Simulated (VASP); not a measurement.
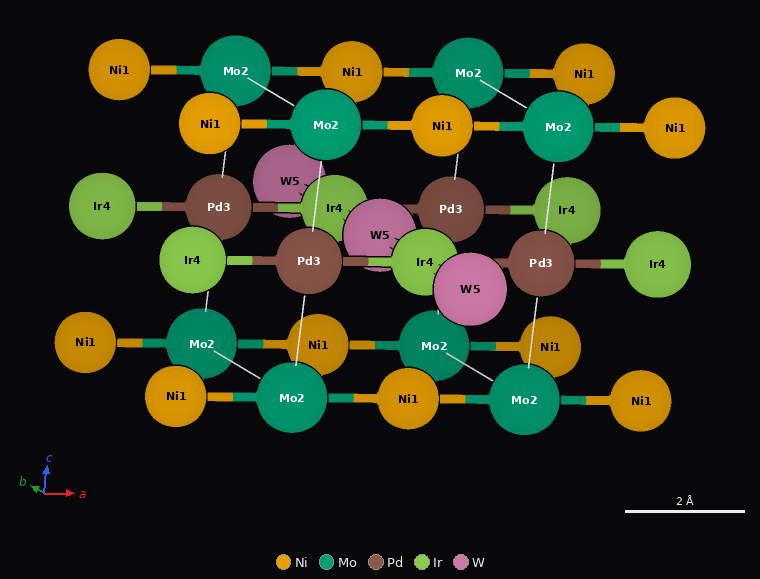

Fig. 1: The structure as given in the input (ball-and-stick view of the cell of the calculation, seen slightly off an axis; bonded neighbours outside the cell are drawn too; atoms are numbered from 1 in the order of the input). Near neighbours in the crystal (not all of them lie inside the picture): Ni has 2 Mo at 2.02 Å; Mo has 2 Ni at 2.02 Å; Pd has 2 Ir at 2.02 Å; Ir has 2 Pd at 2.02 Å and 2 W at 2.26 Å; W has 2 Ir at 2.26 Å.

# Run report: NiMoIrPdW, geometry relaxation (part 1 of 6)

NiMoIrPdW (P-1, 5 atoms in the cell), computed with Kohn-Sham DFT of a periodic cell, PBE, VASP PAW PBE potentials, recommended (VASP 6.6.1).

The structure was built on a prototype by a generator; it need not be a known phase. The run did not end well.

OSZICAR:
```
N       E                     dE             d eps       ncg     rms          rms(c)
DAV:   1     0.649638327594E+03    0.64964E+03   -0.29206E+04  5352   0.177E+03
DAV:   2     0.177337854062E+02   -0.63190E+03   -0.61635E+03  5102   0.516E+02
DAV:   3    -0.276226097787E+02   -0.45356E+02   -0.43026E+02  6022   0.144E+02
DAV:   4    -0.302226108589E+02   -0.26000E+01   -0.24984E+01  6722   0.289E+01
DAV:   5    -0.303114013918E+02   -0.88791E-01   -0.86624E-01  6722   0.508E+00    0.404E+01
RMM:   6    -0.302265325441E+02    0.84869E-01   -0.12916E+01  5385   0.268E+01    0.239E+01
RMM:   7    -0.323410149369E+02   -0.21145E+01   -0.13783E+01  5700   0.242E+01    0.314E+01
RMM:   8    -0.310720295286E+02    0.12690E+01   -0.16692E+01  6142   0.293E+01    0.143E+01
RMM:   9    -0.286174740359E+02    0.24546E+01   -0.20894E+00  5374   0.107E+01    0.607E+00
RMM:  10    -0.283230608581E+02    0.29441E+00   -0.50994E-01  6066   0.392E+00    0.347E+00
RMM:  11    -0.282607466737E+02    0.62314E-01   -0.16715E-01  6051   0.173E+00    0.277E+00
RMM:  12    -0.282125726454E+02    0.48174E-01   -0.11732E-01  5959   0.168E+00    0.141E+00
RMM:  13    -0.282199344865E+02   -0.73618E-02   -0.87313E-02  6062   0.120E+00    0.667E-01
RMM:  14    -0.282226590775E+02   -0.27246E-02   -0.21056E-02  6189   0.714E-01    0.401E-01
RMM:  15    -0.282289681784E+02   -0.63091E-02   -0.13066E-02  6382   0.416E-01    0.361E-01
RMM:  16    -0.282356854282E+02   -0.67172E-02   -0.10519E-02  6279   0.357E-01    0.381E-01
RMM:  17    -0.282372376789E+02   -0.15523E-02   -0.36701E-03  5851   0.190E-01    0.398E-01
RMM:  18    -0.282341714971E+02    0.30662E-02   -0.14777E-03  4823   0.203E-01    0.519E-01
RMM:  19    -0.282150197650E+02    0.19152E-01   -0.34958E-02  8392   0.774E-01    0.703E-01
RMM:  20    -0.282001328093E+02    0.14887E-01   -0.93511E-02  8804   0.116E+00    0.862E-01
RMM:  21    -0.282022088420E+02   -0.20760E-02   -0.15913E-02  6605   0.341E-01    0.785E-01
RMM:  22    -0.282034130564E+02   -0.12042E-02   -0.36427E-03  5701   0.252E-01    0.691E-01
RMM:  23    -0.282104054605E+02   -0.69924E-02   -0.19905E-02  8124   0.618E-01    0.514E-01
RMM:  24    -0.282114952148E+02   -0.10898E-02   -0.36068E-03  6225   0.259E-01    0.463E-01
RMM:  25    -0.282132948140E+02   -0.17996E-02   -0.26483E-03  5909   0.203E-01    0.432E-01
RMM:  26    -0.282129538155E+02    0.34100E-03   -0.10381E-03  4511   0.152E-01    0.402E-01
RMM:  27    -0.282131495006E+02   -0.19569E-03   -0.61861E-04  3993   0.112E-01    0.377E-01
RMM:  28    -0.282131235267E+02    0.25974E-04   -0.65521E-04  4117   0.122E-01
   1 F= -.28213124E+02 E0= -.28174468E+02  d E =-.282131E+02  mag=    -0.7800
       N       E                     dE             d eps       ncg     rms          rms(c)
DAV:   1    -0.433963116101E+03   -0.40575E+03   -0.11013E+04  5155   0.958E+02    0.307E+02
RMM:   2    -0.129352629046E+03    0.30461E+03   -0.78445E+02  5841   0.189E+02    0.136E+02
RMM:   3    -0.998832822211E+02    0.29469E+02   -0.28992E+02  5658   0.116E+02    0.118E+02
RMM:   4    -0.505407440553E+02    0.49343E+02   -0.95697E+01  5542   0.602E+01    0.114E+02
RMM:   5    -0.489020688077E+02    0.16387E+01   -0.27267E+01  5900   0.314E+01    0.949E+01
RMM:   6    -0.371244463554E+02    0.11778E+02   -0.16332E+01  6445   0.174E+01    0.795E+01
RMM:   7    -0.421542836484E+02   -0.50298E+01   -0.37717E+01  7044   0.357E+01    0.706E+01
RMM:   8    -0.589514182208E+02   -0.16797E+02   -0.40864E+01  8203   0.233E+01    0.702E+01
RMM:   9    -0.300059710290E+02    0.28945E+02   -0.11882E+01  6982   0.186E+01    0.252E+01
RMM:  10    -0.323146430838E+02   -0.23087E+01   -0.54781E+00  8462   0.611E+00    0.288E+01
RMM:  11    -0.452400358450E+02   -0.12925E+02   -0.11685E+01  7808   0.111E+01    0.534E+01
RMM:  12    -0.406472155821E+02    0.45928E+01   -0.40824E+00  7418   0.509E+00    0.491E+01
RMM:  13    -0.335755202741E+02    0.70717E+01   -0.15044E+00  7211   0.422E+00    0.354E+01
RMM:  14    -0.313762079689E+02    0.21993E+01   -0.91811E-01  7407   0.340E+00    0.315E+01
RMM:  15    -0.309355427849E+02    0.44067E+00   -0.42900E-01  8022   0.194E+00    0.294E+01
RMM:  16    -0.280540175852E+02    0.28815E+01   -0.14158E+00  8084   0.479E+00    0.150E+01
RMM:  17    -0.281255811907E+02   -0.71564E-01   -0.78147E-01  7936   0.317E+00    0.162E+01
RMM:  18    -0.274839289345E+02    0.64165E+00   -0.10617E+00  8296   0.446E+00    0.770E+00
RMM:  19    -0.278923073094E+02   -0.40838E+00   -0.27212E-01  6923   0.217E+00    0.102E+01
RMM:  20    -0.277613928423E+02    0.13091E+00   -0.38067E-01  7640   0.215E+00    0.770E+00
RMM:  21    -0.276687631181E+02    0.92630E-01   -0.50206E-01  7878   0.227E+00    0.501E+00
RMM:  22    -0.277282768312E+02   -0.59514E-01   -0.43087E-01  7874   0.184E+00    0.354E+00
RMM:  23    -0.277715695721E+02   -0.43293E-01   -0.16838E-01  7784   0.122E+00    0.336E+00
RMM:  24    -0.277191293904E+02    0.52440E-01   -0.10241E-01  6678   0.141E+00    0.328E+00
RMM:  25    -0.277021967060E+02    0.16933E-01   -0.10289E-01  7251   0.112E+00    0.284E+00
RMM:  26    -0.277039458627E+02   -0.17492E-02   -0.63456E-02  7588   0.696E-01    0.287E+00
RMM:  27    -0.277414298456E+02   -0.37484E-01   -0.66606E-02  7283   0.123E+00    0.281E+00
RMM:  28    -0.277641270898E+02   -0.22697E-01   -0.51572E-02  7098   0.838E-01    0.299E+00
RMM:  29    -0.277290580146E+02    0.35069E-01   -0.53004E-02  6558   0.130E+00    0.275E+00
RMM:  30    -0.274476698143E+02    0.28139E+00   -0.46130E-01  8670   0.345E+00    0.325E+00
RMM:  31    -0.264730263486E+02    0.97464E+00   -0.10117E+00  8699   0.416E+00    0.469E+00
RMM:  32    -0.264885556255E+02   -0.15529E-01   -0.77653E-02  7794   0.922E-01    0.464E+00
RMM:  33    -0.262733268893E+02    0.21523E+00   -0.67708E-02  7751   0.986E-01    0.499E+00
RMM:  34    -0.265342076759E+02   -0.26088E+00   -0.75847E-02  7675   0.128E+00    0.489E+00
RMM:  35    -0.271682764047E+02   -0.63407E+00   -0.28750E-01  8324   0.224E+00    0.403E+00
RMM:  36    -0.275428268248E+02   -0.37455E+00   -0.27851E-01  8625   0.216E+00    0.297E+00
RMM:  37    -0.276951250081E+02   -0.15230E+00   -0.15236E-01  8599   0.164E+00    0.259E+00
RMM:  38    -0.277107666153E+02   -0.15642E-01   -0.56632E-02  8111   0.770E-01    0.278E+00
RMM:  39    -0.277068317271E+02    0.39349E-02   -0.16565E-02  6926   0.393E-01    0.277E+00
RMM:  40    -0.277036300390E+02    0.32017E-02   -0.11388E-02  6826   0.336E-01    0.243E+00
RMM:  41    -0.277008075161E+02    0.28225E-02   -0.15873E-02  7386   0.435E-01    0.219E+00
RMM:  42    -0.277088681925E+02   -0.80607E-02   -0.12981E-02  7109   0.368E-01    0.206E+00
RMM:  43    -0.276929669882E+02    0.15901E-01   -0.16474E-02  7421   0.542E-01    0.210E+00
RMM:  44    -0.277116577930E+02   -0.18691E-01   -0.19516E-02  7603   0.492E-01    0.207E+00
RMM:  45    -0.277658961307E+02   -0.54238E-01   -0.46246E-02  8324   0.899E-01    0.221E+00
RMM:  46    -0.277602799389E+02    0.56162E-02   -0.24428E-02  6795   0.423E-01    0.223E+00
RMM:  47    -0.277749583605E+02   -0.14678E-01   -0.36290E-02  8074   0.485E-01    0.223E+00
RMM:  48    -0.277741486183E+02    0.80974E-03   -0.23172E-02  6500   0.238E-01    0.224E+00
RMM:  49    -0.277718149299E+02    0.23337E-02   -0.12133E-02  5462   0.168E-01    0.215E+00
RMM:  50    -0.277740594106E+02   -0.22445E-02   -0.90002E-03  4365   0.947E-02    0.216E+00
RMM:  51    -0.277827680315E+02   -0.87086E-02   -0.69222E-03  5664   0.148E-01    0.229E+00
RMM:  52    -0.278230859387E+02   -0.40318E-01   -0.26476E-02  8180   0.769E-01    0.273E+00
RMM:  53    -0.278187189649E+02    0.43670E-02   -0.15806E-02  8025   0.685E-01    0.259E+00
RMM:  54    -0.278252886434E+02   -0.65697E-02   -0.12029E-02  8096   0.479E-01    0.264E+00
RMM:  55    -0.278074860798E+02    0.17803E-01   -0.87184E-03  7872   0.371E-01    0.250E+00
RMM:  56    -0.278138761350E+02   -0.63901E-02   -0.46664E-03  6918   0.252E-01    0.244E+00
RMM:  57    -0.277701773294E+02    0.43699E-01   -0.25635E-02  8407   0.640E-01    0.193E+00
RMM:  58    -0.277562305969E+02    0.13947E-01   -0.30213E-02  8485   0.663E-01    0.155E+00
RMM:  59    -0.277636127595E+02   -0.73822E-02   -0.16352E-02  7912   0.471E-01    0.145E+00
RMM:  60    -0.277654022974E+02   -0.17895E-02   -0.78191E-03  7116   0.274E-01
   2 F= -.27765402E+02 E0= -.27702244E+02  d E =0.447721E+00  mag=    -0.5294
       N       E                     dE             d eps       ncg     rms          rms(c)
DAV:   1    -0.154301185840E+03   -0.12654E+03   -0.27610E+03  5116   0.382E+02    0.125E+02
RMM:   2    -0.584273430547E+02    0.95874E+02   -0.52740E+02  7205   0.311E+02    0.386E+02
RMM:   3    -0.470712574509E+02    0.11356E+02   -0.23917E+02  7589   0.922E+01    0.990E+01
RMM:   4    -0.148609299310E+02    0.32210E+02   -0.10097E+02  6222   0.646E+01    0.321E+01
RMM:   5    -0.118255897295E+02    0.30353E+01   -0.42428E+01  6872   0.407E+01    0.205E+01
RMM:   6    -0.114486193373E+02    0.37697E+00   -0.94298E+00  7550   0.208E+01    0.160E+01
RMM:   7    -0.116392133379E+02   -0.19059E+00   -0.38465E+00  7650   0.115E+01    0.122E+01
RMM:   8    -0.112041560594E+02    0.43506E+00   -0.16916E+00  7199   0.888E+00    0.564E+00
RMM:   9    -0.110873296035E+02    0.11683E+00   -0.70408E-01  7487   0.593E+00    0.276E+00
RMM:  10    -0.110666398095E+02    0.20690E-01   -0.46410E-01  7712   0.429E+00    0.242E+00
RMM:  11    -0.110868329474E+02   -0.20193E-01   -0.29818E-01  8137   0.257E+00    0.222E+00
RMM:  12    -0.110917026154E+02   -0.48697E-02   -0.11917E-01  8043   0.163E+00    0.185E+00
RMM:  13    -0.110845462358E+02    0.71564E-02   -0.29931E-02  7722   0.148E+00    0.135E+00
RMM:  14    -0.110892434962E+02   -0.46973E-02   -0.63747E-02  8006   0.100E+00    0.114E+00
RMM:  15    -0.110881778556E+02    0.10656E-02    0.16957E-03  7495   0.794E-01    0.932E-01
RMM:  16    -0.110908064466E+02   -0.26286E-02   -0.30244E-02  7229   0.653E-01    0.776E-01
RMM:  17    -0.110905689828E+02    0.23746E-03    0.22684E-03  6790   0.529E-01    0.634E-01
RMM:  18    -0.110920779283E+02   -0.15089E-02   -0.14844E-02  5823   0.427E-01    0.565E-01
RMM:  19    -0.110913822515E+02    0.69568E-03    0.71505E-03  5590   0.373E-01    0.506E-01
RMM:  20    -0.110921982458E+02   -0.81599E-03   -0.74253E-03  5254   0.316E-01    0.507E-01
RMM:  21    -0.110912505764E+02    0.94767E-03    0.83422E-03  5341   0.314E-01    0.457E-01
RMM:  22    -0.110917168537E+02   -0.46628E-03   -0.43117E-03  4755   0.264E-01    0.467E-01
RMM:  23    -0.110915524831E+02    0.16437E-03    0.77704E-04  5063   0.268E-01    0.556E-01
RMM:  24    -0.110916046313E+02   -0.52148E-04    0.20185E-03  5168   0.262E-01    0.487E-01
RMM:  25    -0.110915815045E+02    0.23127E-04    0.65218E-04  4323   0.207E-01
   3 F= -.11091582E+02 E0= -.11067114E+02  d E =0.171215E+02  mag=     1.2479
       N       E                     dE             d eps       ncg     rms          rms(c)
DAV:   1    -0.693506145456E+02   -0.58259E+02   -0.67093E+02  6796   0.117E+02    0.506E+01
RMM:   2    -0.874040412868E+02   -0.18053E+02   -0.19000E+02  6357   0.667E+01    0.782E+01
RMM:   3    -0.498384019047E+02    0.37566E+02   -0.97944E+01  5846   0.684E+01    0.283E+01
RMM:   4    -0.377825347055E+02    0.12056E+02   -0.18666E+01  5817   0.296E+01    0.278E+01
RMM:   5    -0.357706480655E+02    0.20119E+01   -0.50437E+00  6663   0.101E+01    0.263E+01
RMM:   6    -0.346958578867E+02    0.10748E+01   -0.23807E+00  7198   0.601E+00    0.247E+01
RMM:   7    -0.320874283206E+02    0.26084E+01   -0.15437E+01  7899   0.170E+01    0.248E+01
RMM:   8    -0.306483913619E+02    0.14390E+01   -0.60190E+00  7666   0.137E+01    0.613E+00
RMM:   9    -0.305009565484E+02    0.14743E+00   -0.63488E-01  7030   0.519E+00    0.354E+00
RMM:  10    -0.305311682091E+02   -0.30212E-01   -0.99738E-01  7419   0.372E+00    0.183E+00
RMM:  11    -0.305826358162E+02   -0.51468E-01   -0.67609E-01  7607   0.294E+00    0.714E-01
RMM:  12    -0.306337222944E+02   -0.51086E-01   -0.48471E-01  7928   0.223E+00    0.544E-01
RMM:  13    -0.306764874581E+02   -0.42765E-01   -0.40697E-01  7625   0.192E+00    0.413E-01
RMM:  14    -0.307174394248E+02   -0.40952E-01   -0.40782E-01  7092   0.174E+00    0.215E-01
RMM:  15    -0.307539103871E+02   -0.36471E-01   -0.33657E-01  6804   0.157E+00    0.170E-01
RMM:  16    -0.307925809712E+02   -0.38671E-01   -0.35165E-01  6137   0.144E+00    0.223E-01
RMM:  17    -0.308170113437E+02   -0.24430E-01   -0.24005E-01  5907   0.139E+00    0.316E-01
RMM:  18    -0.308341753203E+02   -0.17164E-01   -0.16805E-01  5623   0.128E+00    0.352E-01
RMM:  19    -0.308473271283E+02   -0.13152E-01   -0.12497E-01  5468   0.122E+00    0.430E-01
RMM:  20    -0.308595949041E+02   -0.12268E-01   -0.12128E-01  5381   0.118E+00    0.449E-01
RMM:  21    -0.308675927710E+02   -0.79979E-02   -0.88774E-02  5727   0.114E+00    0.410E-01
RMM:  22    -0.308783196033E+02   -0.10727E-01   -0.11192E-01  6013   0.112E+00    0.396E-01
RMM:  23    -0.308875554532E+02   -0.92358E-02   -0.94888E-02  5388   0.106E+00    0.432E-01
RMM:  24    -0.309002717436E+02   -0.12716E-01   -0.12212E-01  5063   0.103E+00    0.443E-01
RMM:  25    -0.309120074049E+02   -0.11736E-01   -0.12108E-01  5196   0.101E+00    0.503E-01
RMM:  26    -0.309262483074E+02   -0.14241E-01   -0.14026E-01  4852   0.946E-01    0.506E-01
RMM:  27    -0.309383790563E+02   -0.12131E-01   -0.12033E-01  4905   0.927E-01    0.579E-01
RMM:  28    -0.309502112685E+02   -0.11832E-01   -0.11696E-01  4792   0.894E-01    0.578E-01
RMM:  29    -0.309608558236E+02   -0.10645E-01   -0.10359E-01  4371   0.867E-01    0.648E-01
RMM:  30    -0.309723251065E+02   -0.11469E-01   -0.11309E-01  4576   0.847E-01    0.654E-01
RMM:  31    -0.309823391748E+02   -0.10014E-01   -0.96200E-02  4125   0.823E-01    0.720E-01
RMM:  32    -0.309925796178E+02   -0.10240E-01   -0.99397E-02  3926   0.802E-01    0.732E-01
RMM:  33    -0.310006712557E+02   -0.80916E-02   -0.79167E-02  4344   0.785E-01    0.783E-01
RMM:  34    -0.310083364439E+02   -0.76652E-02   -0.83347E-02  4815   0.793E-01    0.776E-01
RMM:  35    -0.310131879618E+02   -0.48515E-02   -0.63516E-02  5802   0.812E-01    0.816E-01
RMM:  36    -0.310196766091E+02   -0.64886E-02   -0.72250E-02  5299   0.786E-01    0.819E-01
RMM:  37    -0.310249153439E+02   -0.52387E-02   -0.56120E-02  4972   0.749E-01    0.861E-01
RMM:  38    -0.310315621916E+02   -0.66468E-02   -0.62852E-02  4749   0.718E-01    0.840E-01
RMM:  39    -0.310359054194E+02   -0.43432E-02   -0.42065E-02  4367   0.691E-01    0.882E-01
RMM:  40    -0.310405913118E+02   -0.46859E-02   -0.47969E-02  4531   0.679E-01    0.869E-01
RMM:  41    -0.310438228286E+02   -0.32315E-02   -0.33162E-02  4454   0.664E-01    0.905E-01
RMM:  42    -0.310475995462E+02   -0.37767E-02   -0.39899E-02  4450   0.653E-01    0.884E-01
RMM:  43    -0.310506979245E+02   -0.30984E-02   -0.29094E-02  4008   0.635E-01    0.923E-01
RMM:  44    -0.310541232345E+02   -0.34253E-02   -0.33293E-02  4009   0.622E-01    0.912E-01
RMM:  45    -0.310569308759E+02   -0.28076E-02   -0.26678E-02  3739   0.608E-01    0.946E-01
RMM:  46    -0.310603255536E+02   -0.33947E-02   -0.32587E-02  3682   0.597E-01    0.941E-01
RMM:  47    -0.310629096861E+02   -0.25841E-02   -0.24668E-02  3730   0.585E-01    0.973E-01
RMM:  48    -0.310663272072E+02   -0.34175E-02   -0.33181E-02  3783   0.575E-01    0.969E-01
RMM:  49    -0.310687123771E+02   -0.23852E-02   -0.23683E-02  3956   0.563E-01    0.100E+00
RMM:  50    -0.310718005006E+02   -0.30881E-02   -0.29658E-02  3748   0.552E-01    0.100E+00
RMM:  51    -0.310739054722E+02   -0.21050E-02   -0.20401E-02  3742   0.542E-01    0.103E+00
RMM:  52    -0.310761892224E+02   -0.22838E-02   -0.24287E-02  4195   0.536E-01    0.103E+00
RMM:  53    -0.310778711159E+02   -0.16819E-02   -0.15953E-02  3713   0.523E-01    0.106E+00
RMM:  54    -0.310798777426E+02   -0.20066E-02   -0.19280E-02  3518   0.514E-01    0.107E+00
RMM:  55    -0.310811633931E+02   -0.12857E-02   -0.12044E-02  3521   0.504E-01    0.110E+00
RMM:  56    -0.310831953592E+02   -0.20320E-02   -0.19636E-02  3504   0.495E-01    0.110E+00
RMM:  57    -0.310854588414E+02   -0.22635E-02   -0.14010E-02  4489   0.522E-01    0.112E+00
RMM:  58    -0.310872202219E+02   -0.17614E-02   -0.19079E-02  4264   0.494E-01    0.112E+00
RMM:  59    -0.310885827095E+02   -0.13625E-02   -0.14138E-02  3563   0.474E-01    0.114E+00
RMM:  60    -0.310903321421E+02   -0.17494E-02   -0.17174E-02  3457   0.467E-01
   4 F= -.31090332E+02 E0= -.31057300E+02  d E =-.199988E+02  mag=     1.0290
       N       E                     dE             d eps       ncg     rms          rms(c)
DAV:   1    -0.341907777755E+02   -0.31022E+01   -0.26150E+01  6081   0.749E-01    0.344E+00
RMM:   2    -0.350910703605E+02   -0.90029E+00   -0.60618E+00  5477   0.138E+01    0.869E+00
RMM:   3    -0.343481488307E+02    0.74292E+00   -0.21287E+00  5304   0.106E+01    0.176E+00
RMM:   4    -0.344011412918E+02   -0.52992E-01   -0.51781E-01  5746   0.237E+00    0.145E+00
RMM:   5    -0.344031041991E+02   -0.19629E-02   -0.19743E-01  5981   0.172E+00    0.812E-01
RMM:   6    -0.344132357898E+02   -0.10132E-01   -0.11717E-01  6974   0.945E-01    0.475E-01
RMM:   7    -0.344308742309E+02   -0.17638E-01   -0.19809E-01  6407   0.643E-01    0.285E-01
RMM:   8    -0.344610502003E+02   -0.30176E-01   -0.30564E-01  6265   0.408E-01    0.150E-01
RMM:   9    -0.344718594498E+02   -0.10809E-01   -0.13250E-01  5418   0.277E-01    0.930E-02
RMM:  10    -0.344736473879E+02   -0.17879E-02   -0.23585E-02  4606   0.205E-01    0.582E-02
RMM:  11    -0.344746691718E+02   -0.10218E-02   -0.10273E-02  4038   0.166E-01    0.280E-02
RMM:  12    -0.344753698678E+02   -0.70070E-03   -0.66576E-03  3779   0.135E-01    0.194E-02
RMM:  13    -0.344758010829E+02   -0.43122E-03   -0.43356E-03  3615   0.120E-01    0.137E-02
RMM:  14    -0.344761333222E+02   -0.33224E-03   -0.33611E-03  3425   0.107E-01    0.112E-02
RMM:  15    -0.344764694365E+02   -0.33611E-03   -0.33817E-03  3143   0.980E-02    0.716E-03
RMM:  16    -0.344766890700E+02   -0.21963E-03   -0.22158E-03  2758   0.920E-02    0.763E-03
RMM:  17    -0.344769341510E+02   -0.24508E-03   -0.24662E-03  2717   0.870E-02    0.499E-03
```

The PBE cell relaxation behind this (5 atoms in its input) was stopped at its time limit after 33 min of wall time on one MPI rank of Intel Xeon Platinum 8375C (Ice Lake). The command was `mpirun -np 1 vasp_std > vasp.out`. The host was shared with other jobs, which can slow a run.
